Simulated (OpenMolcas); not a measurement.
# Single-point calculation of C2H2Cl4 (part 1 of 3)

The run: single-point calculation of C2H2Cl4 (1,1,1,2-tetrachloroethane). Method and program: CASSCF/ANO-XS-VDZP, DKH2 (OpenMolcas 26.06).

The geometry comes from this level: GFN2-xTB.

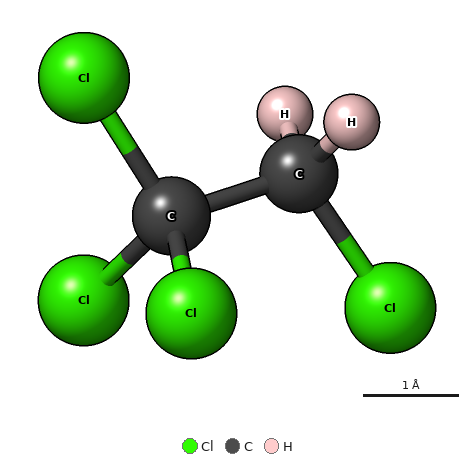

Figure 1. The structure (ball-and-stick view, seen at a tilt).

Input file:
```
>>> EXPORT MOLCAS_PRINT=2

&gateway
 coord
 8
 angstrom
 Cl      -0.927190      -1.479990       1.236960
 C        0.355190      -0.669370       0.312940
 C       -0.180080       0.598390      -0.323540
 Cl      -1.505370       0.235080      -1.444420
 Cl       1.145060       1.368650      -1.234400
 Cl      -0.756890       1.733400       0.911520
 H        1.167070      -0.428420       1.000350
 H        0.702210      -1.357730      -0.459410
 basis = ANO-XS-MB
 group = NoSym

&seward
 relativistic = R02E00

&rasscf
 fileorb = $CurrDir/step1.ScfOrb
 spin = 1
 nactel = 6 0 0
 inactive = 38
 ras2 = 6
 orblisting = Nothing
>>> COPY $Project.RunFile RUNFIL1
>>> COPY $Project.RasOrb INPORB

&gateway
 coord
 8
 angstrom
 Cl      -0.927190      -1.479990       1.236960
 C        0.355190      -0.669370       0.312940
 C       -0.180080       0.598390      -0.323540
 Cl      -1.505370       0.235080      -1.444420
 Cl       1.145060       1.368650      -1.234400
 Cl      -0.756890       1.733400       0.911520
 H        1.167070      -0.428420       1.000350
 H        0.702210      -1.357730      -0.459410
 basis = ANO-XS-VDZP
 group = NoSym
 ricd

&seward
 relativistic = R02E00
>>> COPY $Project.RunFile RUNFIL2

&expbas

&rasscf
 fileorb = $Project.ExpOrb
 spin = 1
 nactel = 6 0 0
 inactive = 38
 ras2 = 6
 orblisting = Nothing
 orbappear = Compact
```

Run on 1 thread of Intel Xeon (Sapphire Rapids), 64 GiB of memory available, shared host.

Launch command:
```bash
export MOLCAS_MEM=1860
pymolcas step2.input > step2.log
```

Output:
```
--- Start Module: gateway ---

                                              &GATEWAY

                       available to each process: 1.9 GB of memory, 1 thread

++    Symmetry information:
      ---------------------

                    Character Table for C1

                             E
                    a        1  x, y, xy, Rz, z, xz, Ry, yz, Rx, I
--

++    Basis set information:
      ----------------------

      Basis set label: CL.ANO-XS...3S2P.

      Electronic valence basis set:
      ------------------
      Associated Effective Charge  17.000000 au
      Associated Actual Charge     17.000000 au
      Nuclear Model: Finite nucleus - Gaussian distribution
        Gaussian exponent, Xi/bohr**(-2):  3.84638E+08

      Shell  nPrim  nBasis  Cartesian Spherical Contaminant
         s      11       3        X
         p       7       2        X

      Basis set label: C.ANO-XS...2S1P.

      Electronic valence basis set:
      ------------------
      Associated Effective Charge   6.000000 au
      Associated Actual Charge      6.000000 au
      Nuclear Model: Finite nucleus - Gaussian distribution
        Gaussian exponent, Xi/bohr**(-2):  6.80775E+08

      Shell  nPrim  nBasis  Cartesian Spherical Contaminant
         s       8       2        X
         p       4       1        X

      Basis set label: CL.ANO-XS...3S2P.

      Electronic valence basis set:
      ------------------
      Associated Effective Charge  17.000000 au
      Associated Actual Charge     17.000000 au
      Nuclear Model: Finite nucleus - Gaussian distribution
        Gaussian exponent, Xi/bohr**(-2):  3.84638E+08

      Shell  nPrim  nBasis  Cartesian Spherical Contaminant
         s      11       3        X
         p       7       2        X

      Basis set label: H.ANO-XS...1S.

      Electronic valence basis set:
      ------------------
      Associated Effective Charge   1.000000 au
      Associated Actual Charge      1.000000 au
      Nuclear Model: Finite nucleus - Gaussian distribution
        Gaussian exponent, Xi/bohr**(-2):  2.12482E+09

      Shell  nPrim  nBasis  Cartesian Spherical Contaminant
         s       4       1        X
--

++    Molecular structure info:
      -------------------------

                    ************************************************
                    **** Cartesian Coordinates / bohr, angstrom ****
                    ************************************************

     Center  Label                x              y              z                     x              y              z
        1      CL1             -1.752135      -2.796776       2.337516             -0.927190      -1.479990       1.236960
        2      C2               0.671212      -1.264926       0.591371              0.355190      -0.669370       0.312940
        3      C3              -0.340302       1.130793      -0.611402             -0.180080       0.598390      -0.323540
        4      CL4             -2.844737       0.444237      -2.729558             -1.505370       0.235080      -1.444420
        5      CL5              2.163850       2.586374      -2.332678              1.145060       1.368650      -1.234400
        6      CL6             -1.430315       3.275651       1.722523             -0.756890       1.733400       0.911520
        7      H7               2.205443      -0.809596       1.890388              1.167070      -0.428420       1.000350
        8      H8               1.326985      -2.565738      -0.868159              0.702210      -1.357730      -0.459410

                    ***************************************
                    *    InterNuclear Distances / bohr    *
                    ***************************************

               1 CL1           2 C2            3 C3            4 CL4           5 CL5           6 CL6
    1 CL1      0.000000
    2 C2       3.356813        0.000000
    3 C3       5.110302        2.865186        0.000000
    4 CL4      6.113361        5.129494        3.351140        0.000000
    5 CL5      8.131663        5.060686        3.369315        5.461887        0.000000
    6 CL6      6.111968        5.129597        3.351977        5.462465        5.462397        0.000000
    7 H7       4.450981        2.061221        4.062620        6.958470        5.419283        5.471395
    8 H8       4.450922        2.062129        4.063264        5.470650        5.421200        6.959609

               7 H7            8 H8
    7 H7       0.000000
    8 H8       3.386045        0.000000

                    *******************************************
                    *    InterNuclear Distances / angstrom    *
                    *******************************************

               1 CL1           2 C2            3 C3            4 CL4           5 CL5           6 CL6
    1 CL1      0.000000
    2 C2       1.776349        0.000000
    3 C3       2.704255        1.516191        0.000000
    4 CL4      3.235051        2.714411        1.773347        0.000000
    5 CL5      4.303091        2.677999        1.782965        2.890306        0.000000
    6 CL6      3.234314        2.714466        1.773790        2.890612        2.890576        0.000000
    7 H7       2.355357        1.090751        2.149846        3.682264        2.867761        2.895337
    8 H8       2.355327        1.091232        2.150186        2.894943        2.868776        3.682867

               7 H7            8 H8
    7 H7       0.000000
    8 H8       1.791818        0.000000

                    **************************************
                    *    Valence Bond Angles / degree    *
                    **************************************
                          Atom centers                 Phi
                      3 C3       2 C2       7 H7       110.04
                      3 C3       2 C2       8 H8       110.04
                      7 H7       2 C2       8 H8       110.41
--

            Nuclear Potential Energy            536.88061289 au

--- Stop Module: gateway /rc=_RC_ALL_IS_WELL_ ---

--- Start Module: seward ---

                                              &SEWARD

                       available to each process: 1.9 GB of memory, 1 thread

               SEWARD will generate:
                  Multipole Moment integrals up to order  2
                  Kinetic Energy integrals
                  Nuclear Attraction integrals (finite nuclei - Gaussian type)
                  One-Electron Hamiltonian integrals
                  Velocity integrals
                  Relativistic Douglas-Kroll-Hess integrals:
                    - Parametrization         : EXP
                    - DKH order of Hamiltonian: 2
                    - DKH order of Properties : 0
                         - multipole moment operators
                         - electric potential operators
                         - contact operators
                  Orbital angular momentum around ( -0.7690   0.7096  -0.2065 )
                  Velocity quadrupole around ( -0.7690   0.7096  -0.2065 )
                  Two-Electron Repulsion integrals

                   Integrals are discarded if absolute value <: 1.00E-14
                   Integral cutoff threshold is set to       <: 1.00E-16

            Nuclear Potential Energy            536.88061289 au

      Basis set specifications :
      Symmetry species         a
      Basis functions           48

--- Stop Module: seward /rc=_RC_ALL_IS_WELL_ ---
--- Module seward spent 1 second ---

--- Start Module: rasscf ---

                                              &RASSCF

                       available to each process: 1.9 GB of memory, 1 thread

      Header of the ONEINT file:
      --------------------------

      OrdInt status: non-squared

      Cartesian coordinates in angstrom:
      -----------------------------------------------------
      No.  Label        X            Y            Z
      -----------------------------------------------------
       1   CL1       -0.92719000  -1.47999000   1.23696000
       2   C2         0.35519000  -0.66937000   0.31294000
       3   C3        -0.18008000   0.59839000  -0.32354000
       4   CL4       -1.50537000   0.23508000  -1.44442000
       5   CL5        1.14506000   1.36865000  -1.23440000
       6   CL6       -0.75689000   1.73340000   0.91152000
       7   H7         1.16707000  -0.42842000   1.00035000
       8   H8         0.70221000  -1.35773000  -0.45941000
      -----------------------------------------------------
      Nuclear repulsion energy =  536.88061289

++    Wave function specifications:
      -----------------------------

      Number of closed shell electrons          76
      Number of electrons in active shells       6
      Max number of holes in RAS1 space          0
      Max nr of electrons in RAS3 space          0
      Number of inactive orbitals               38
      Number of active orbitals                  6
      Number of secondary orbitals               4
      Spin quantum number                      0.0
      State symmetry                             1
--

++    Orbital specifications:
      -----------------------

      Symmetry species                           1
                                                 a
      Frozen orbitals                            0
      Inactive orbitals                         38
      Active orbitals                            6
      RAS1 orbitals                              0
      RAS2 orbitals                              6
      RAS3 orbitals                              0
      Secondary orbitals                         4
      Deleted orbitals                           0
      Number of basis functions                 48
--

++    CI expansion specifications:
      ----------------------------

      Number of CSFs                           175
      Number of spin combinations              210
      Number of determinants                   400
      Number of root(s) required                 1
      Root chosen for geometry opt.              1
      CI root used                               1

      highest root included in the CI            1
      max. size of the explicit Hamiltonian    175
--

++    Optimization specifications:
      ----------------------------

      RASSCF algorithm: Conventional
      Maximum number of macro iterations       200
      Maximum number of SX iterations          100
      Threshold for RASSCF energy            1.000E-08
      Threshold for max MO rotation          1.000E-01
      Threshold for max BLB element          1.000E-04
      Level shift parameter                  5.000E-01
      Make Quasi-Newton update
--

      The MO-coefficients are taken from the file:
      step1.ScfOrb
      Title: SCF orbitals

      Total molecular charge    0.00

      ************************************************************************************************************************
      *                                            Wave function control section                                             *
      ************************************************************************************************************************

                                         RASSCF iterations: Energy and convergence statistics
                                         ----------------------------------------------------
```

Timing: the OpenMolcas run behind this (8 atoms in its input) needed 12 s of wall time on one thread of Intel Xeon Platinum 8488C (Sapphire Rapids). The machine was shared with other jobs.
